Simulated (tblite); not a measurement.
**Geometry relaxation, with input and output: C$_{3}$H$_{8}$BFSi (part 1 of 4)**

The run: geometry relaxation of C$_{3}$H$_{8}$BFSi. Method and program: GFN2-xTB geometry optimisation, gas phase (tblite 0.8.0).

It belongs to a series of runs on one base structure; here: CH2 inserted into a C-Si bond.

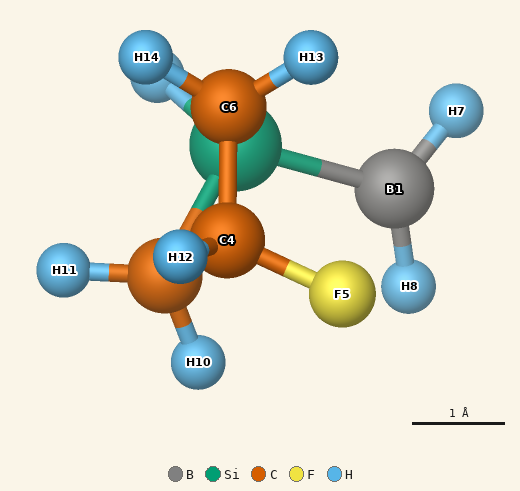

Fig. 1: The structure as given in the input (ball-and-stick view, seen at a tilt; atoms are numbered from 1 in the order of the input). Bond lengths as drawn: B–H 1.17 to 1.18 Å, B–Si 1.94 Å, C–C 1.49 to 1.50 Å, C–F 1.40 Å, C–H 1.10 to 1.11 Å, C–Si 1.85 to 1.86 Å and H–Si 1.45 Å.

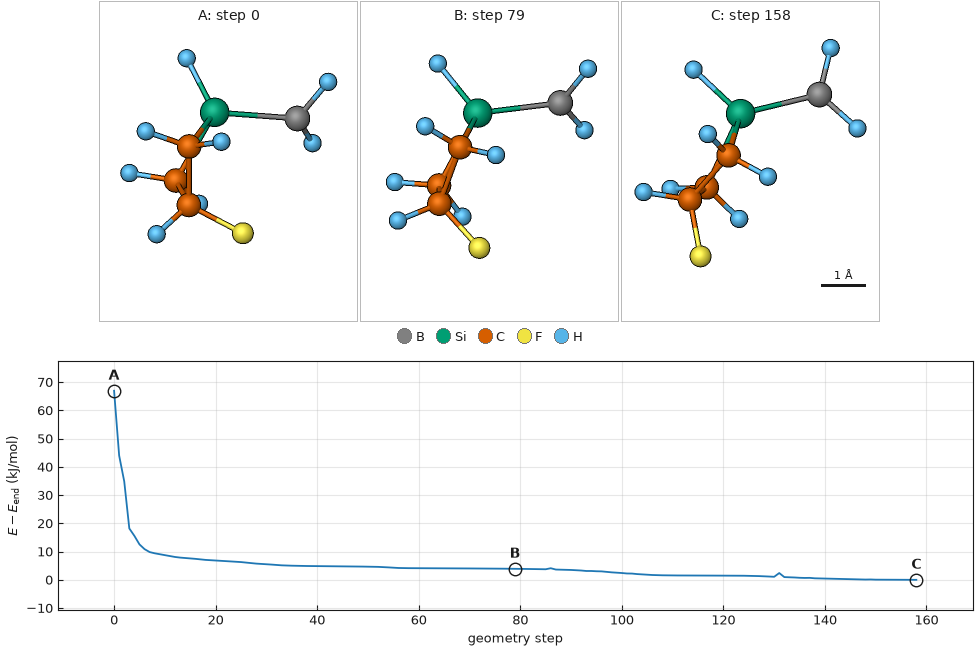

Fig. 2: Frames of the relaxation (ball-and-stick view, seen at a tilt) above the curves, on which the letters mark them (steps are counted from 0).

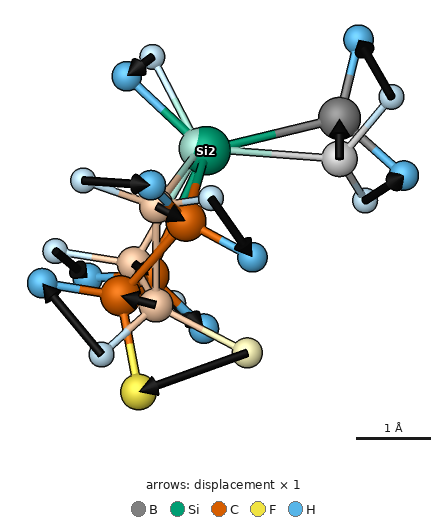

Fig. 3: Start (faint) and end (solid) with the displacements as black arrows, at true length (ball-and-stick view, seen at a tilt). The two geometries are laid on each other by the best rigid fit. The atom that moves furthest after the best rigid fit is F5 (1.62 Å). Largest moves by element: F 1.62 Å, H 1.34 Å, B 0.58 Å, C 0.50 Å, Si 0.10 Å. Among the contacts that change: Si2–C3 1.852 → 1.932 Å, Si2–C6 1.856 → 1.932 Å, C3–C4 1.488 → 1.527 Å, Si2–H9 1.452 → 1.480 Å. Among the angles that change: C3–Si2–H9 116.5° → 106.7°, B1–Si2–C3 111.1° → 119.7°, Si2–C3–H11 112.5° → 120.5°. After 158 geometry steps the energy has fallen by 67.0 kJ/mol. Largest force component: 3 eV/Å at the start, 0.006 eV/Å at the end. (Atoms are counted from 1 in the order of the input.)

The input that produced these results follows, with the program's output.

Input
```
{"job": {"kind": "relax", "xc": "GFN2-xTB", "basis": "xTB"}, "charge": 0, "multiplicity": 1}
B      2.134800    -0.246100     0.521300
Si     0.563000     0.836300     0.167900
C     -0.439200     0.125100    -1.217500
C     -1.171800    -0.744200    -0.256800
F     -0.489700    -1.950400    -0.070200
C     -1.036900     0.225800     0.882500
H      2.754800    -0.018600     1.485100
H      2.722700    -0.717700    -0.389300
H      0.764700     2.273900     0.151000
H      0.199600    -0.452100    -1.905400
H     -1.041400     0.893500    -1.744900
H     -2.231200    -0.974700    -0.454000
H     -0.896500    -0.241900     1.878800
H     -1.833500     0.990500     0.929300
```

The first line tells a small driver script what to run in tblite; the rest is the geometry in Å.

Command:
```bash
OMP_NUM_THREADS=1 python <driver script> task.json out
```

Log
```
step      E/eV     max force
  0    -493.07560    3.020
  1    -493.31355    1.024
  2    -493.40830    0.960
  3    -493.58100    0.479
  4    -493.60816    0.420
  5    -493.63942    0.378
  6    -493.65685    0.327
  7    -493.66759    0.234
  8    -493.67212    0.158
  9    -493.67572    0.145
 10    -493.67891    0.166
 11    -493.68237    0.178
 12    -493.68560    0.158
 13    -493.68788    0.123
 14    -493.68929    0.094
 15    -493.69065    0.122
 16    -493.69246    0.147
 17    -493.69457    0.122
 18    -493.69631    0.094
 19    -493.69752    0.085
 20    -493.69856    0.105
 21    -493.69971    0.110
 22    -493.70093    0.101
 23    -493.70201    0.126
 24    -493.70302    0.122
 25    -493.70434    0.106
 26    -493.70625    0.136
 27    -493.70839    0.118
 28    -493.70997    0.111
 29    -493.71107    0.098
 30    -493.71216    0.083
 31    -493.71351    0.122
 32    -493.71504    0.121
 33    -493.71629    0.077
 34    -493.71708    0.070
 35    -493.71760    0.061
 36    -493.71808    0.068
 37    -493.71849    0.054
 38    -493.71877    0.034
 39    -493.71893    0.031
 40    -493.71904    0.023
 41    -493.71915    0.031
 42    -493.71931    0.033
 43    -493.71949    0.037
 44    -493.71967    0.035
 45    -493.71984    0.040
 46    -493.72002    0.048
 47    -493.72028    0.047
 48    -493.72059    0.051
 49    -493.72090    0.053
 50    -493.72117    0.050
 51    -493.72147    0.063
 52    -493.72194    0.073
 53    -493.72270    0.099
 54    -493.72381    0.126
 55    -493.72507    0.110
 56    -493.72601    0.061
 57    -493.72649    0.056
 58    -493.72667    0.057
 59    -493.72679    0.040
 60    -493.72690    0.029
 61    -493.72698    0.022
 62    -493.72707    0.024
 63    -493.72720    0.024
 64    -493.72732    0.026
 65    -493.72740    0.019
 66    -493.72746    0.021
 67    -493.72753    0.021
 68    -493.72760    0.018
 69    -493.72767    0.023
 70    -493.72774    0.026
 71    -493.72782    0.030
 72    -493.72793    0.033
 73    -493.72810    0.032
 74    -493.72829    0.038
 75    -493.72847    0.044
 76    -493.72861    0.033
 77    -493.72865    0.050
 78    -493.72879    0.030
 79    -493.72890    0.027
 80    -493.72933    0.054
 81    -493.72955    0.033
 82    -493.72986    0.042
 83    -493.73012    0.080
 84    -493.73041    0.053
 85    -493.73069    0.053
 86    -493.72691    0.410
 87    -493.73176    0.057
 88    -493.73216    0.043
 89    -493.73282    0.097
 90    -493.73326    0.125
 91    -493.73430    0.111
 92    -493.73530    0.138
 93    -493.73705    0.056
 94    -493.73706    0.183
 95    -493.73803    0.049
 96    -493.73846    0.060
 97    -493.74037    0.108
 98    -493.74206    0.135
 99    -493.74319    0.081
100    -493.74448    0.098
101    -493.74619    0.171
102    -493.74649    0.169
103    -493.74838    0.080
104    -493.74960    0.097
105    -493.75073    0.071
106    -493.75177    0.068
107    -493.75242    0.077
108    -493.75286    0.043
109    -493.75315    0.036
110    -493.75337    0.028
111    -493.75347    0.025
112    -493.75359    0.023
113    -493.75367    0.019
114    -493.75372    0.021
115    -493.75378    0.015
116    -493.75385    0.014
117    -493.75391    0.013
118    -493.75395    0.013
119    -493.75397    0.014
120    -493.75400    0.016
121    -493.75405    0.019
122    -493.75412    0.022
123    -493.75425    0.027
124    -493.75446    0.031
125    -493.75478    0.036
126    -493.75521    0.049
127    -493.75577    0.058
128    -493.75649    0.062
129    -493.75740    0.076
130    -493.75834    0.078
131    -493.74456    0.674
132    -493.75947    0.059
133    -493.76003    0.052
134    -493.76085    0.200
135    -493.76198    0.057
136    -493.76256    0.070
137    -493.76228    0.272
138    -493.76389    0.036
139    -493.76433    0.049
140    -493.76465    0.164
141    -493.76532    0.038
142    -493.76557    0.040
143    -493.76619    0.071
144    -493.76649    0.047
145    -493.76701    0.052
146    -493.76766    0.054
147    -493.76822    0.051
148    -493.76851    0.082
149    -493.76817    0.116
150    -493.76887    0.040
151    -493.76895    0.066
152    -493.76905    0.040
153    -493.76923    0.020
154    -493.76934    0.012
155    -493.76941    0.029
156    -493.76945    0.021
157    -493.76948    0.010
158    -493.76950    0.008
```

Trajectory as extended XYZ (Å, eV, eV/Å), 57 of the 159 frames kept, from step=0 to step=158
```
14
Properties=species:S:1:pos:R:3:forces:R:3 step=0 energy=-493.07560
B     2.1348   -0.2461    0.5213    0.7600   0.6670  -0.3600
Si    0.5630    0.8363    0.1679    1.7610   0.7340   0.5140
C    -0.4392    0.1251   -1.2175    0.7170   0.1050  -2.9320
C    -1.1718   -0.7442   -0.2568   -1.3760  -0.0680   0.0990
F    -0.4897   -1.9504   -0.0702   -0.3660   0.6570   0.1390
C    -1.0369    0.2258    0.8825   -0.4540  -0.1960   2.9500
H     2.7548   -0.0186    1.4851   -0.0170  -0.3790   0.1580
H     2.7227   -0.7177   -0.3893   -0.2340  -0.2040   0.3610
H     0.7647    2.2739    0.1510   -0.0390   0.4390  -0.0040
H     0.1996   -0.4521   -1.9054   -0.7340   0.2070  -0.3720
H    -1.0414    0.8935   -1.7449    0.1350  -0.9630   0.1190
H    -2.2312   -0.9747   -0.4540    0.2900  -0.4070  -0.2940
H    -0.8965   -0.2419    1.8788   -0.6900   0.1540  -0.3260
H    -1.8335    0.9905    0.9293    0.2490  -0.7470  -0.0510
14
Properties=species:S:1:pos:R:3:forces:R:3 step=3 energy=-493.58100
B     2.2095   -0.1787    0.5005    0.1390   0.3430   0.0740
Si    0.6213    0.8621    0.1800   -0.3240   0.2510  -0.2140
C    -0.4029    0.1284   -1.2810   -0.0640  -0.0230   0.4740
C    -1.2050   -0.6929   -0.2508    0.2040  -0.2100  -0.1190
F    -0.5281   -1.8902   -0.0553    0.0310  -0.0440   0.1580
C    -1.0214    0.2203    0.9679    0.2290  -0.0740  -0.3550
H     2.7618   -0.0585    1.5091    0.2350  -0.2190   0.2890
H     2.7121   -0.7487   -0.3687    0.1860  -0.3090  -0.1150
H     0.7614    2.3280    0.1518   -0.1060   0.0610   0.0120
H     0.1626   -0.4699   -1.9892   -0.3630  -0.0450  -0.1640
H    -1.0525    0.8387   -1.7701   -0.0450  -0.0160  -0.2960
H    -2.2350   -1.0124   -0.4871    0.2030   0.3040  -0.0710
H    -0.9575   -0.2688    1.9312   -0.2880  -0.1540   0.0420
H    -1.8269    0.9421    0.9397   -0.0380   0.1350   0.2830
14
Properties=species:S:1:pos:R:3:forces:R:3 step=6 energy=-493.65685
B     2.2495   -0.1306    0.4969    0.0510  -0.0580  -0.0010
Si    0.6186    0.8892    0.1668    0.1810  -0.0370   0.0130
C    -0.4021    0.1279   -1.2749   -0.0830   0.0070  -0.2850
C    -1.1939   -0.6916   -0.2537    0.0290  -0.0500   0.1010
F    -0.5325   -1.8851   -0.0354    0.1300  -0.2300   0.0490
C    -1.0079    0.2137    0.9684   -0.1660   0.0210   0.1000
H     2.7841   -0.0925    1.5384    0.0280  -0.0850  -0.0930
H     2.7220   -0.7806   -0.3626   -0.0040   0.0980   0.2310
H     0.7478    2.3544    0.1525   -0.1600   0.0910  -0.0200
H     0.1150   -0.4772   -2.0237   -0.1520   0.0070   0.1450
H    -1.0576    0.8175   -1.8015   -0.0150  -0.0090   0.0180
H    -2.2202   -0.9932   -0.5053    0.0470   0.1960  -0.0320
H    -1.0011   -0.2897    1.9415    0.0100  -0.0130  -0.3270
H    -1.8223    0.9373    0.9704    0.1040   0.0620   0.1000
14
Properties=species:S:1:pos:R:3:forces:R:3 step=8 energy=-493.67212
B     2.2572   -0.1243    0.4985   -0.0270  -0.0480   0.0500
Si    0.6217    0.8931    0.1622    0.1190  -0.0580   0.0160
C    -0.4082    0.1280   -1.2788    0.0260   0.0100  -0.0290
C    -1.1866   -0.6974   -0.2508   -0.0220   0.0740   0.0070
F    -0.5252   -1.8980   -0.0284   -0.0280   0.0570  -0.0160
C    -1.0108    0.2137    0.9650    0.0580   0.0550   0.0110
H     2.7918   -0.1039    1.5405    0.0000  -0.0370  -0.0770
H     2.7263   -0.7830   -0.3510    0.0210   0.0660   0.1320
H     0.7351    2.3625    0.1516   -0.1520   0.0370  -0.0240
H     0.0971   -0.4793   -2.0219    0.0270  -0.1100  -0.0410
H    -1.0604    0.8158   -1.8082   -0.0920   0.0090   0.0510
H    -2.2134   -0.9752   -0.5097   -0.0340   0.0010  -0.0170
H    -1.0083   -0.2959    1.9255    0.0660  -0.1010  -0.0590
H    -1.8169    0.9436    0.9835    0.0370   0.0470  -0.0040
14
Properties=species:S:1:pos:R:3:forces:R:3 step=11 energy=-493.68237
B     2.2598   -0.1236    0.5065   -0.0370  -0.0030   0.0380
Si    0.6354    0.8924    0.1592   -0.1470   0.0710  -0.0710
C    -0.4068    0.1282   -1.2855    0.0270  -0.0220   0.0510
C    -1.1855   -0.6893   -0.2506   -0.0110   0.0400  -0.0740
F    -0.5268   -1.8943   -0.0257   -0.0660   0.1120  -0.0200
C    -1.0032    0.2197    0.9644    0.0540  -0.0280  -0.0560
H     2.7989   -0.1173    1.5373    0.0380   0.0130   0.1420
H     2.7342   -0.7798   -0.3289    0.0780  -0.0670  -0.0860
H     0.7046    2.3712    0.1474   -0.1020  -0.0820  -0.0230
H     0.0864   -0.4949   -2.0279   -0.0090   0.0020  -0.0040
H    -1.0733    0.8133   -1.8056    0.0340  -0.0200   0.0460
H    -2.2128   -0.9641   -0.5150   -0.0080  -0.0040   0.0260
H    -1.0048   -0.3148    1.9100    0.0830  -0.0310   0.0260
H    -1.8066    0.9530    0.9923    0.0660   0.0190   0.0040
14
Properties=species:S:1:pos:R:3:forces:R:3 step=14 energy=-493.68929
B     2.2578   -0.1268    0.5165    0.0680  -0.0050  -0.0110
Si    0.6342    0.8956    0.1506    0.0390  -0.0540   0.0000
C    -0.4042    0.1266   -1.2890   -0.0280  -0.0030  -0.0330
C    -1.1874   -0.6796   -0.2563   -0.0330  -0.0260   0.0240
F    -0.5340   -1.8823   -0.0268   -0.0020  -0.0560  -0.0100
C    -0.9944    0.2213    0.9604   -0.0260  -0.0290   0.0240
H     2.8054   -0.1243    1.5482   -0.0660   0.0320   0.0580
H     2.7472   -0.7816   -0.3192   -0.0100  -0.0020  -0.0070
H     0.6687    2.3694    0.1409   -0.0550   0.0100  -0.0310
H     0.0791   -0.5054   -2.0311   -0.0110   0.0510  -0.0120
H    -1.0782    0.8107   -1.7978    0.0630   0.0280  -0.0480
H    -2.2150   -0.9557   -0.5156   -0.0390   0.0230   0.0020
H    -0.9895   -0.3305    1.8980    0.0590   0.0470   0.0030
H    -1.7904    0.9622    0.9991    0.0400  -0.0160   0.0410
14
Properties=species:S:1:pos:R:3:forces:R:3 step=17 energy=-493.69457
B     2.2677   -0.1291    0.5229   -0.0040   0.0480   0.0040
Si    0.6369    0.8893    0.1429    0.1040  -0.0250   0.0280
C    -0.4073    0.1242   -1.2928    0.0000   0.0070   0.0300
C    -1.1943   -0.6784   -0.2586    0.0170  -0.0170   0.0010
F    -0.5419   -1.8829   -0.0308   -0.0470  -0.0540  -0.0350
C    -0.9888    0.2166    0.9585    0.0940   0.0330   0.0060
H     2.7967   -0.1219    1.5698   -0.0890   0.0060  -0.0830
H     2.7569   -0.7850   -0.3160   -0.0050   0.0310   0.0850
H     0.6311    2.3661    0.1294   -0.0020  -0.0300  -0.0270
H     0.0727   -0.5033   -2.0366    0.0220  -0.0380  -0.0550
H    -1.0689    0.8160   -1.8022   -0.0210   0.0660  -0.0610
H    -2.2248   -0.9455   -0.5145   -0.0310  -0.0040   0.0010
H    -0.9651   -0.3333    1.8934    0.0080  -0.0210   0.0690
H    -1.7715    0.9668    1.0125   -0.0470  -0.0020   0.0370
14
Properties=species:S:1:pos:R:3:forces:R:3 step=20 energy=-493.69856
B     2.2753   -0.1240    0.5267   -0.0580   0.0350  -0.0220
Si    0.6479    0.8840    0.1379   -0.0800   0.0420  -0.0530
C    -0.4084    0.1234   -1.2967    0.0180   0.0070  -0.0210
C    -1.1984   -0.6769   -0.2596    0.0230   0.0240  -0.0030
F    -0.5550   -1.8884   -0.0383   -0.0560  -0.0150  -0.0450
C    -0.9761    0.2151    0.9608    0.0020  -0.0230   0.0150
H     2.7811   -0.1202    1.5799   -0.0110   0.0050   0.0070
H     2.7648   -0.7853   -0.3035    0.0430  -0.0030   0.0380
H     0.6022    2.3604    0.1172    0.0490  -0.0270  -0.0180
H     0.0677   -0.5052   -2.0466   -0.0220  -0.0100   0.0290
H    -1.0623    0.8245   -1.8110    0.0200  -0.0180   0.0280
H    -2.2341   -0.9374   -0.5131    0.0460   0.0370   0.0330
H    -0.9459   -0.3377    1.8964    0.0040  -0.0060  -0.0060
H    -1.7594    0.9674    1.0277    0.0230  -0.0470   0.0180
14
Properties=species:S:1:pos:R:3:forces:R:3 step=23 energy=-493.70201
B     2.2723   -0.1140    0.5280    0.0210  -0.0370   0.0090
Si    0.6480    0.8846    0.1254   -0.0090  -0.0010  -0.0030
C    -0.4075    0.1234   -1.3020   -0.0230  -0.0250  -0.0110
C    -1.1978   -0.6728   -0.2610   -0.0260  -0.0070   0.0080
F    -0.5765   -1.8974   -0.0538    0.0070   0.0060  -0.0270
C    -0.9620    0.2106    0.9641   -0.0390  -0.0410   0.0030
H     2.7627   -0.1173    1.5878   -0.0170   0.0360   0.0410
H     2.7796   -0.7846   -0.2831    0.0200   0.0060  -0.0120
H     0.5838    2.3525    0.1019    0.0610   0.1090  -0.0200
H     0.0602   -0.5107   -2.0517   -0.0030  -0.0090   0.0190
H    -1.0548    0.8310   -1.8153   -0.0110  -0.0400   0.0220
H    -2.2363   -0.9220   -0.5064   -0.0270   0.0650   0.0030
H    -0.9266   -0.3447    1.8984    0.0310  -0.0270  -0.0290
H    -1.7458    0.9608    1.0455    0.0140  -0.0340  -0.0020
```

Cost: the GFN2-xTB geometry optimisation behind this (14 atoms in its input) needed 1.4 s on one thread of Arm Neoverse N1, with a peak memory of 0.18 GiB. The host was shared with other jobs, which can slow a run.
